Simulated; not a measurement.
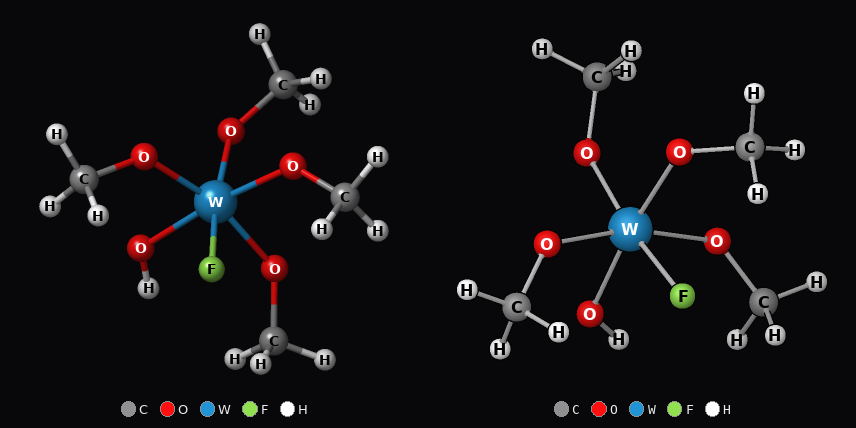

Both panels show the same species.

The species is neutral and a spin singlet. The geometry was computed by an optimisation with PBE0-D4/def2-TZVP. No frequency run is at hand to confirm it as a minimum.

Question: Which formula does it have?

Answer: C4H13FO5W, 24 atoms: 4 carbon, 13 hydrogen, 1 fluorine, 5 oxygen and 1 tungsten.

Question: What is the point group of this geometry?

Answer: C1.

More results for the same structure follow; atom numbers are the same in all pictures, views and colours differ.

Electronic properties

No frequency run is at hand to confirm it as a minimum. Method: RKS r2SCANh-D4/def2-TZVPP, core potentials on W.

What does the calculation give?

- HOMO energy (Kohn–Sham orbital): −7.21 eV
- LUMO energy (Kohn–Sham orbital): −2.07 eV
- HOMO–LUMO gap: 5.14 eV
- dispersion correction: −18.9 kJ/mol

Dipole moment

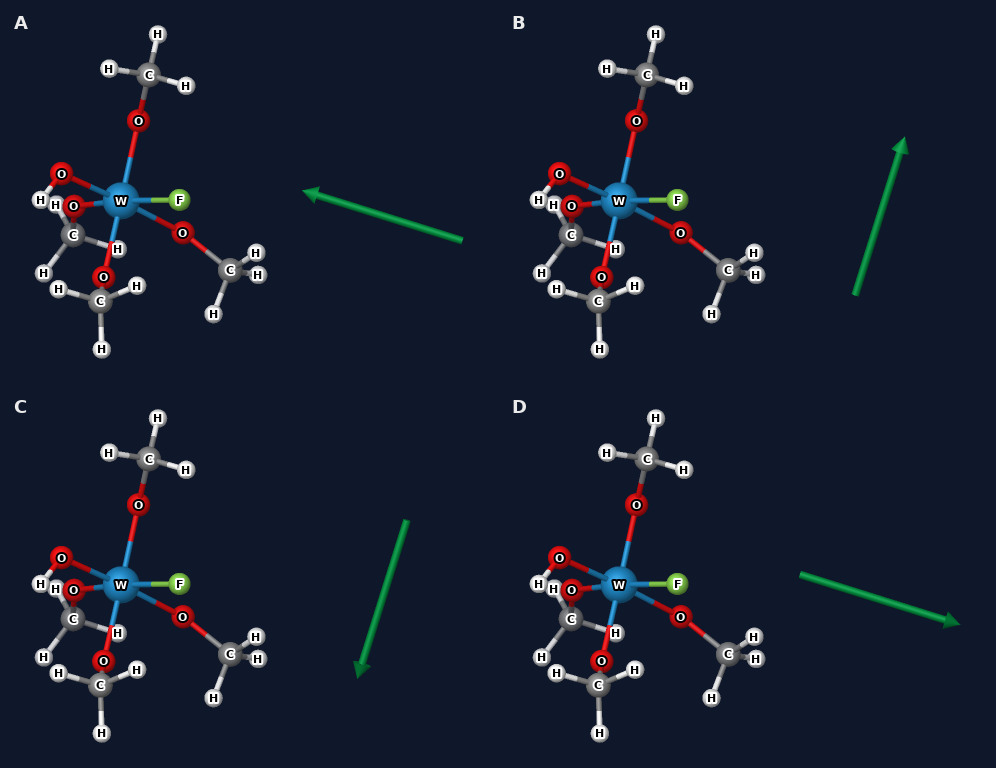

The same molecule four times, each with an arrow. No frequency run is at hand to confirm it as a minimum. Properties computed with RKS ωB97M-V/def2-TZVPP, core potentials on W.

Question: Which arrow points along the dipole moment, from the negative to the positive end?

Answer: C. The dipole moment is 1.61 D.

Charges

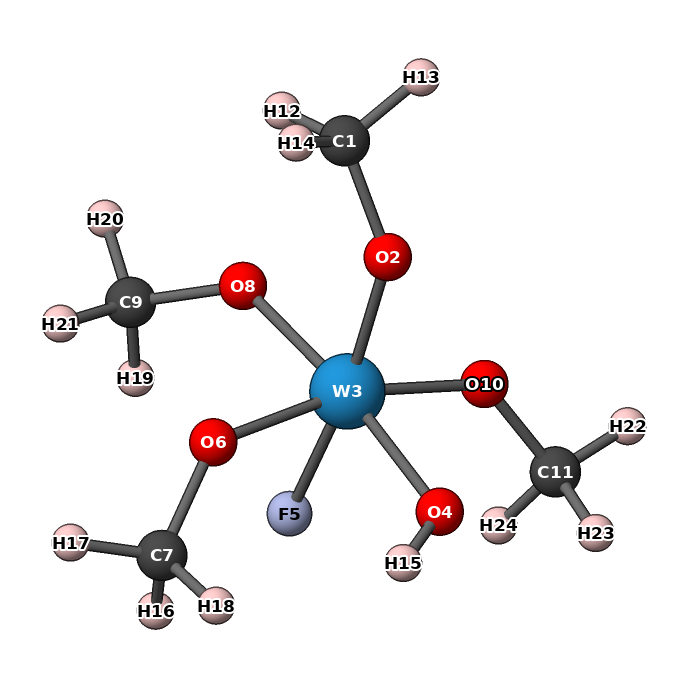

The questions are on Mulliken charges. No frequency run is at hand to confirm it as a minimum. Properties computed with RKS PBE-D4/def2-TZVPP, core potentials on W.

Give the Mulliken charges atom by atom.

```csv
atom,value (e)
C1,−0.12
O2,−0.23
W3,0.77
O4,−0.33
F5,−0.33
O6,−0.27
C7,−0.12
O8,−0.28
C9,−0.13
O10,−0.22
C11,−0.12
H12,0.09
H13,0.11
H14,0.10
H15,0.18
H16,0.11
H17,0.10
H18,0.07
H19,0.11
H20,0.10
H21,0.09
H22,0.10
H23,0.10
H24,0.11
```

Mulliken values depend strongly on the basis set and can even reverse the polarity of a bond.

Wall-clock times with 24 atoms in the input: PBE-D4/def2-TZVPP single point, 7 s; r2SCANh-D4/def2-TZVPP single point, 9.5 s; wB97M-V/def2-TZVPP single point, 10 s; PBE0-D4/def2-TZVP relaxation, 5.6 min. They ran on one NVIDIA H100 GPU, with 4 threads (processor not recorded). Launch command: `dft run in.yaml --threads 4 --pin off --events-out ev --progress --plain --max-ram 66560MiB --backend cuda --devices 0, --max-vram 37GiB`. Each time covers all that its run computed. Some GPUs were shared with other jobs. The program was a development build.
